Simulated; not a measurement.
**Co: geometry relaxation**

- system: Co (2 atoms in the cell)
- method: DFT, PBEsol, all-electron LAPW, scalar-relativistic

The run did not end well. It belongs to a series of runs on one base structure; here: beta_tin relaxed under pressure, LAPW. Figures and captions count atoms from 1; the log counts them from 0 in places.

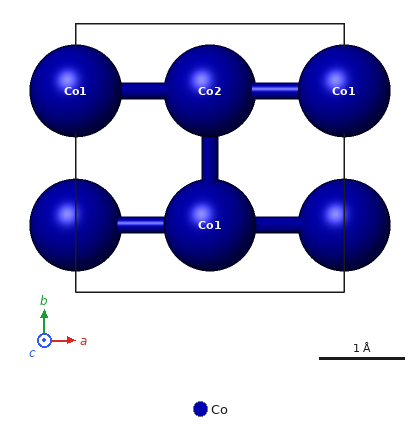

Fig. 1: The starting structure (ball-and-stick view of the cell 2 times as large as that of the calculation, set on its symmetry axes, along the c axis; atoms are numbered from 1 in the order of the input). An atom can appear more than once, as a periodic image.

Input file:
```yaml
crystal:
  lattice:
    - [-1.5832820336, 1.5832820336, 0.8720132681]
    - [1.5832820336, -1.5832820336, 0.8720132681]
    - [1.5832820336, 1.5832820336, -0.8720132681]
  atoms:
    - { symbol: Co, position: [-0.375, -0.125, -0.25], spin: 1.7 }
    - { symbol: Co, position: [0.375, 0.125, 0.25], spin: 1.7 }
magnetization:
  spin_polarized: true
kpoints:
  mp_grid: { grid: [25, 25, 25] }
scf:
  occupations: { method: fermi_dirac, width: 0.1 }
hamiltonian:
  xc: pbesol
  pseudopotentials: { kind: all_electron, lapw: { basis_error: 0.0005 } }
output:
  forces: true
  stress: true
  eigenvalues: true
relax:
  f_tol: 0.005
  max_steps: 12
  cell: { p_target: 1600.0, stress_tol: 0.8 }
```

Command:
```bash
dft run input.yaml --threads 2 --pin off --max-ram 7168MiB --backend cpu --events-out ev --progress --plain --runs-dir out
```

What the program printed:
```
The last accepted step is kept in [file] (removed where the run ends without a failure and the disk answers)
LAPW: plane waves up to 15.241 Å⁻¹, error target 5.0e-4 eV per atom; small_component_spin mean_spin; Co in spheres of 0.796 Å, 25 of its electrons in bands, Dirac shells [] (how accurate: hamiltonian.pseudopotentials.lapw.basis_error, Limitations)
Engine: dft, x86_64-unknown-linux-gnu
Pseudopotentials: kind: all_electron
Pseudopotential: Co, LAPW, valence charge 25, lapw/all_electron/scalar/gaussian/Co, Koelling and Harmon's equation, gaussian nucleus
Functional definition: PBEsol
  exchange = pbesol_x
  correlation = pbesol_c
Crystal: 2 atoms, lattice volume = 8.744 Å³
Basis set: ecut = 885.0686951492459 eV, 533 PW (Γ), FFT grids on a1+a2, a2, a3, exchange–correlation at level 2
Bands: 33, of which v1, the nominal top of the filled ones, is band 25 counted from 1 (24 counted from 0)
Symmetry: 16 space group operations
Space group: I41/amd (ITA 141), of the structure as read, at distance tolerance 2.1e-5 Å
Magnetic group: BNS 141.551 (UNI 1211), of the structure as read, at distance tolerance 2.1e-5 Å
k-points: 1183 of 15625
Non-local potential: Co, projectors of the file, none
Initial density: superposition of atomic densities (chi_scale 0.1, normalization cell)
Starting moments: Σ|m| = 3.4 μB on 2 of 2 sites
Initial wavefunctions: plane waves of lowest kinetic energy (no species holds an atomic orbital)
Functional: x = pbesol(κ = 0.804, μ = 0.12345679012345678), c = pbesol(β = 0.046)
iter 1 solved again at ethr=1.17e-4 eV; its pass at ethr=1.00e-1 eV (dr2=5.83e-2 eV) is discarded
SCF iter   1: F=—  HF=-75737.052836 eV  |F-HF|=—  |Δ(HF+E_count)|=         —  Δρ=1.40e-1 (↑1.23e-1 ↓1.40e-1)  dr2=5.83e-2  dr2_m=1.36e0  M=1.406 μB ∫|m|=1.420 μB  β_m=0.30  ethr=1.17e-4  ⟨swp⟩=2.9  Hψ=516260  notcnv=0
Mixer restart at iter 1: flushing history
preconditioner: auto → none  [metal: Δε(μ)=0.001 eV  Ē_g=48.028 eV  σ=0.100 eV  W_gap=0.00  n_scr=4 (ndim 8)  ℏωp=68.8 eV  f_vac=0.000  D(μ)=1.45/eV (n_scr^D=16)  sad-step TF]
SCF iter   2: F=—  HF=-75738.846079 eV  |F-HF|=—  |Δ(HF+E_count)|=         —  Δρ=1.86e-1 (↑1.80e-1 ↓1.86e-1)  dr2=1.51e-2  dr2_m=2.67e0  M=0.241 μB ∫|m|=0.241 μB  β_m=1.00  ethr=1.17e-4  ⟨swp⟩=2.0  Hψ=222275  notcnv=0
Mixer restart at iter 2: flushing history
iter 3 solved again at ethr=2.82e-6 eV; its pass at ethr=1.00e-4 eV (dr2=1.41e-3 eV) is discarded
SCF iter   3: F=—  HF=-75738.430881 eV  |F-HF|=—  |Δ(HF+E_count)|=   4.15e-1  Δρ=1.49e-2 (↑1.17e-2 ↓1.49e-2)  dr2=1.41e-3  dr2_m=1.37e-2  M=0.053 μB ∫|m|=0.053 μB  β_m=0.30  ethr=2.82e-6  ⟨swp⟩=2.0  Hψ=388364  notcnv=0
SCF iter   4: F=—  HF=-75738.432958 eV  |F-HF|=—  |Δ(HF+E_count)|=         —  Δρ=1.12e-2 (↑9.22e-3 ↓1.12e-2)  dr2=5.18e-4  dr2_m=8.15e-3  M=0.040 μB ∫|m|=0.040 μB  β_m=0.65  ethr=2.82e-6  ⟨swp⟩=2.0  Hψ=216812  notcnv=0
the basis was enlarged: its passes take 963.5 KiB over the memory plan, 2 of 2 planned eigensolver slots
SCF iter   5: F=—  HF=-75738.435327 eV  |F-HF|=—  |Δ(HF+E_count)|=   2.37e-3  Δρ=9.82e-4 (↑5.71e-4 ↓9.82e-4)  dr2=7.43e-5  dr2_m=4.32e-6  M=0.000 μB ∫|m|=0.001 μB  β_m=0.55  ethr=1.04e-6  ⟨swp⟩=2.5  Hψ=224926  notcnv=0
SCF iter   6: F=—  HF=-75738.434970 eV  |F-HF|=—  |Δ(HF+E_count)|=   3.57e-4  Δρ=2.69e-4 (↑2.69e-4 ↓1.88e-4)  dr2=4.73e-6  dr2_m=1.87e-6  M=-0.001 μB ∫|m|=0.001 μB  β_m=0.67  ethr=1.49e-7  ⟨swp⟩=3.0  Hψ=232110  notcnv=0
SCF iter   7: F=—  HF=-75738.434977 eV  |F-HF|=—  |Δ(HF+E_count)|=   7.57e-6  Δρ=9.42e-5 (↑9.42e-5 ↓6.53e-5)  dr2=4.13e-7  dr2_m=3.06e-7  M=-0.000 μB ∫|m|=0.000 μB  β_m=0.80  ethr=9.47e-9  ⟨swp⟩=2.0  Hψ=216831  notcnv=0
SCF iter   8: F=—  HF=-75738.434979 eV  |F-HF|=—  |Δ(HF+E_count)|=   1.52e-6  Δρ=1.59e-5 (↑1.59e-5 ↓7.81e-6)  dr2=8.68e-9  dr2_m=7.65e-9  M=0.000 μB ∫|m|=0.000 μB  β_m=0.85  ethr=8.27e-10  ⟨swp⟩=2.2  Hψ=217584  notcnv=0
SCF iter   9: F=—  HF=-75738.434979 eV  |F-HF|=—  |Δ(HF+E_count)|=   3.19e-8  Δρ=1.49e-6 (↑1.49e-6 ↓1.46e-6)  dr2=1.98e-11  dr2_m=1.63e-10  M=0.000 μB ∫|m|=0.000 μB  β_m=0.89  ethr=1.95e-11 (applied; sched 1.74e-11)  ⟨swp⟩=2.5  Hψ=226053  notcnv=0
SCF iter  10: F=—  HF=-75738.434979 eV  |F-HF|=—  |Δ(HF+E_count)|=  5.82e-11  Δρ=1.60e-7 (↑7.17e-8 ↓1.60e-7)  dr2=5.54e-13  dr2_m=9.05e-13  M=0.000 μB ∫|m|=0.000 μB  β_m=0.93  ethr=1.75e-11 (applied; sched 1.00e-12)  ⟨swp⟩=2.0  Hψ=216816  notcnv=0
SCF iter  11: F=-75738.434979 eV  HF=-75738.434979 eV  |F-HF|=2.91e-11  |Δ(HF+E_count)|=  1.16e-10  Δρ=2.74e-8 (↑2.74e-8 ↓2.58e-8)  dr2=7.49e-14  dr2_m=1.34e-14  M=-0.000 μB ∫|m|=0.000 μB  ethr=1.75e-11 (applied; sched 1.00e-12)  ⟨swp⟩=2.0  Hψ=216816  notcnv=0
WARN: the starting moments were not kept: the SCF closed with an absolute magnetisation of 9.8e-8 μB, where they sum to 3.4 μB in size (2 sites). That is at most 0.1 of that sum. Measured as dr2_m measures the in/out step, that magnetisation stands 3.3e-15 eV from none, at or under the dr2_threshold of 1.0e-7 eV: it is no larger than a step whose dr2_m would equal this threshold. The system may hold no moment; this SCF shows only that its start led to no more than that. To try another start: raise the starting moments (crystal.atoms[].spin, magnetization.per_species, magnetization.initial_magnetization, or on a non-collinear deck that types none of these the spinor_matrix: blocks that start its atoms; where the total moment is fixed, keep their sum and leave initial_magnetization as it is; typed ones take the place of any that the run laid by itself, positive ones on a crystal's lanthanoids without a Hubbard term where scf.initial_density.shell_occupations: [] is typed) or, if the notice of its spin-set hold's release reads "site moments contracting" or "site moments show no strong build", lengthen the hold (scf.mixing.spin_hold: { on: { confirm: 4 } }). Each may lead to a state that holds a moment. A second SCF, from the converged charge density, with the starting moments and any scf.initial_density.shell_occupations laid on it anew, would have followed, and was not run: the deck does not ask for one (magnetization.retry_lost_moments is false, the default). To let it run, set magnetization.retry_lost_moments: true and run the deck again, where that key's refused combinations let it; where memory then withholds it, that run's warning says so.
SCF 1 converged in 11 iterations: F = -75738.434979 eV  dr2 = 7.49e-14
relax step   1: F+E_penalty+E_count = -75738.43497891 eV  Δ(F+E_penalty+E_count) = +0.000e0 eV  max|allowed force component| = 2.776e-17 eV/Å  Δτ_max = 0.0000 Å  P = +1617.977 GPa  Ω = 8.744 Å³  (11 SCF iters, accepted)
Crystal: 2 atoms, lattice volume = 8.783 Å³
Basis set: ecut = 882.3996082436427 eV, 533 PW (Γ), FFT grids on a1+a2, a2, a3, exchange–correlation at level 2
Initial density: handed on by an earlier stage of this run
Starting moments: Σ|m| = 3.4 μB on 2 of 2 sites; this step starts from the density that it was given
Initial wavefunctions: those handed on with the density
iter 1 solved again at ethr=2.27e-8 eV; its pass at ethr=1.00e-1 eV (dr2=1.13e-5 eV) is discarded
SCF iter   1: F=—  HF=-75738.833047 eV  |F-HF|=—  |Δ(HF+E_count)|=         —  Δρ=3.91e-4 (↑3.91e-4 ↓3.91e-4)  dr2=1.60e-5  dr2_m=1.60e-14  M=-0.000 μB ∫|m|=0.000 μB  β_m=0.65  ethr=2.27e-8  ⟨swp⟩=4.9  Hψ=433534  notcnv=0
preconditioner: auto → none  [metal: Δε(μ)=0.001 eV  Ē_g=47.687 eV  σ=0.100 eV  W_gap=0.00  n_scr=4 (ndim 8)  ℏωp=68.6 eV  f_vac=0.000  D(μ)=1.41/eV (n_scr^D=16)]
iter 2 solved again at ethr=7.03e-10 eV; its pass at ethr=2.27e-8 eV (dr2=3.52e-7 eV) is discarded
SCF iter   2: F=—  HF=-75738.833012 eV  |F-HF|=—  |Δ(HF+E_count)|=   3.47e-5  Δρ=5.38e-5 (↑5.38e-5 ↓5.38e-5)  dr2=3.52e-7  dr2_m=4.21e-15  M=-0.000 μB ∫|m|=0.000 μB  β_m=0.40  ethr=7.03e-10  ⟨swp⟩=2.0  Hψ=392497  notcnv=0
SCF iter   3: F=—  HF=-75738.833010 eV  |F-HF|=—  |Δ(HF+E_count)|=   2.50e-6  Δρ=5.27e-5 (↑5.27e-5 ↓5.27e-5)  dr2=2.09e-7  dr2_m=3.24e-15  M=-0.000 μB ∫|m|=0.000 μB  β_m=0.61  ethr=7.03e-10  ⟨swp⟩=3.0  Hψ=239632  notcnv=0
SCF iter   4: F=—  HF=-75738.833010 eV  |F-HF|=—  |Δ(HF+E_count)|=   2.77e-7  Δρ=6.44e-6 (↑6.44e-6 ↓6.44e-6)  dr2=6.63e-9  dr2_m=2.13e-16  M=-0.000 μB ∫|m|=0.000 μB  β_m=0.81  ethr=4.18e-10  ⟨swp⟩=2.9  Hψ=219907  notcnv=0
SCF iter   5: F=-75738.833010 eV  HF=-75738.833010 eV  |F-HF|=1.96e-8  |Δ(HF+E_count)|=   1.38e-7  Δρ=7.50e-6 (↑7.50e-6 ↓7.50e-6)  dr2=8.68e-9  dr2_m=1.79e-17  M=-0.000 μB ∫|m|=0.000 μB  ethr=1.97e-11 (applied; sched 1.33e-11)  ⟨swp⟩=3.0  Hψ=239473  notcnv=0
the starting moments were not kept: the SCF closed with an absolute magnetisation of 3.7e-9 μB, where they sum to 3.4 μB in size (2 sites). That is at most 0.1 of that sum. Measured as dr2_m measures the in/out step, that magnetisation stands 6.3e-18 eV from none, at or under the dr2_threshold of 1.0e-7 eV: it is no larger than a step whose dr2_m would equal this threshold.
SCF 2 converged in 5 iterations: F = -75738.833010 eV  dr2 = 8.68e-9
relax step   2: F+E_penalty+E_count = -75738.83301033 eV  Δ(F+E_penalty+E_count) = -3.980e-1 eV  max|allowed force component| = 2.776e-17 eV/Å  Δτ_max = 0.0000 Å  P = +1594.442 GPa  Ω = 8.783 Å³  (5 SCF iters, accepted)
Crystal: 2 atoms, lattice volume = 8.774 Å³
Basis set: ecut = 883.0298124262607 eV, 533 PW (Γ), FFT grids on a1+a2, a2, a3, exchange–correlation at level 2
iter 1 solved again at ethr=1.55e-9 eV; its pass at ethr=1.00e-1 eV (dr2=7.73e-7 eV) is discarded
SCF iter   1: F=—  HF=-75738.739297 eV  |F-HF|=—  |Δ(HF+E_count)|=         —  Δρ=9.63e-5 (↑9.63e-5 ↓9.63e-5)  dr2=9.84e-7  dr2_m=3.11e-17  M=-0.000 μB ∫|m|=0.000 μB  β_m=0.65  ethr=1.55e-9  ⟨swp⟩=5.0  Hψ=445294  notcnv=0
preconditioner: auto → none  [metal: Δε(μ)=0.001 eV  Ē_g=47.714 eV  σ=0.100 eV  W_gap=0.00  n_scr=4 (ndim 8)  ℏωp=68.7 eV  f_vac=0.000  D(μ)=1.41/eV (n_scr^D=16)]
iter 2 solved again at ethr=3.05e-11 eV; its pass at ethr=1.55e-9 eV (dr2=1.52e-8 eV) is discarded
SCF iter   2: F=—  HF=-75738.739295 eV  |F-HF|=—  |Δ(HF+E_count)|=   1.70e-6  Δρ=1.22e-5 (↑1.22e-5 ↓1.22e-5)  dr2=1.52e-8  dr2_m=8.81e-18  M=-0.000 μB ∫|m|=0.000 μB  β_m=0.40  ethr=3.05e-11  ⟨swp⟩=2.0  Hψ=391253  notcnv=0
```

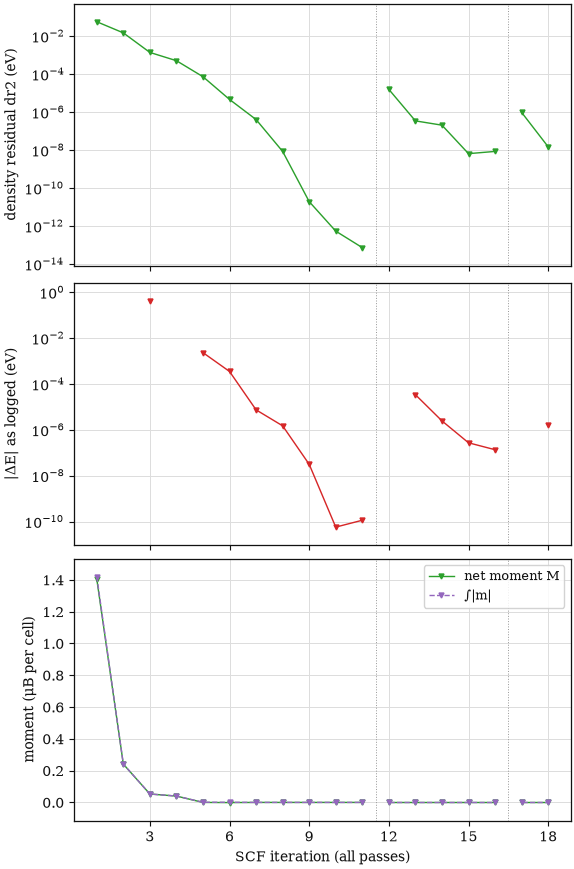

Fig. 2: Convergence of the self-consistent field: density residual dr2, size of the energy change and magnetic moment against the SCF iteration. Dotted lines part the SCF passes that the log prints in full. The net moment goes from 1.4 to 0.0 μB per cell, and ∫|m| falls to zero.

Trajectory as extended XYZ (Å, eV, eV/Å), 2 frames, from step=1 to step=2:
```
2
Lattice="-1.5833 1.5833 0.8720 1.5833 -1.5833 0.8720 1.5833 1.5833 -0.8720" Properties=species:S:1:pos:R:3:forces:R:3 step=1 energy=-75738.43498 pressure_GPa=1617.98
Co    0.0000   -0.7916   -0.2180    0.0000   0.0000   0.0000
Co    0.0000    0.7916    0.2180    0.0000   0.0000   0.0000
2
Lattice="-1.5858 1.5858 0.8732 1.5858 -1.5858 0.8732 1.5858 1.5858 -0.8732" Properties=species:S:1:pos:R:3:forces:R:3 step=2 energy=-75738.83301 pressure_GPa=1594.44
Co    0.0000   -0.7929   -0.2183    0.0000   0.0000   0.0000
Co    0.0000    0.7929    0.2183    0.0000   0.0000   0.0000
```

What the run reported:

| quantity | value |
| --- | --- |
| outcome | stopped at the time limit |
| space group (tolerance 0.01 Å) | I4₁/amd (141) |
| final cell | a = 2.407 Å, b = 2.407 Å, c = 2.407 Å, α = 97.57°, β = 97.57°, γ = 137.45° |
| hardware | 2 threads of Intel Xeon @ 2.90GHz (Ice Lake), 32 GiB of memory available, shared host |
| wall time | 13 min (CPU time 26 min) |
| peak memory | 5.8 GiB |

Diagnosis:

The run was cut off by its time limit, so the output is incomplete. Warnings of the run: some starting moments were not kept.
